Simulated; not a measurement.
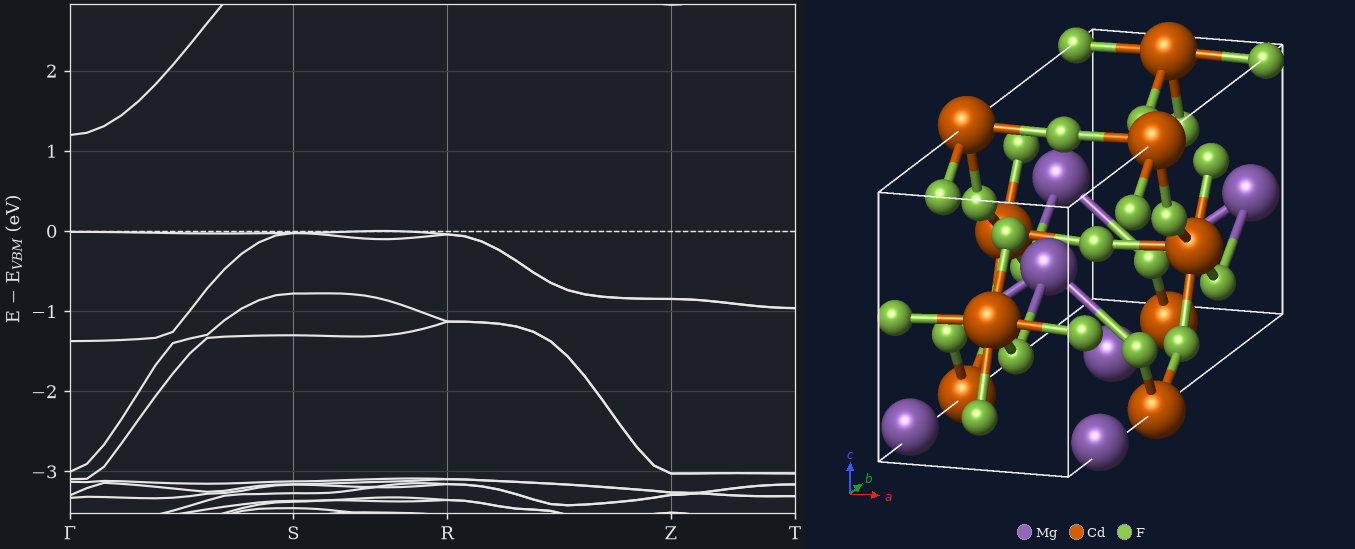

Band structure, beside the structure. Energies are counted from the top of the valence band.

Structure: MgCdF₄, space group Cmc2_1, 12 atoms in the cell; a = 4.07 Å, b = 7.34 Å, c = 5.66 Å, α = 90.00°, β = 90.00°, γ = 73.91°.

Computed with an electronic-structure code: DFT with r2SCAN, PAW plane waves, no spin polarisation, 7×4×5 k mesh, Fermi-Dirac smearing of 0.1 eV.

### What does the band structure say about the gap?

The material is gapped. The gap along this path is 1.20 eV, from the valence-band top between S and R to the conduction-band bottom at Γ; the smallest direct gap, at Γ, is only slightly larger at 1.21 eV.

The structure was built from a prototype or by substitution, so it need not be a known phase. The atoms aren't at rest in this cell (largest force 6.4 eV/Å), so the relaxed material can differ. The cell is at 21 GPa in this functional.

Time and hardware: the run behind this (12 atoms in its input) took 2.4 min of wall time on one thread (processor not recorded). The program was a development build.
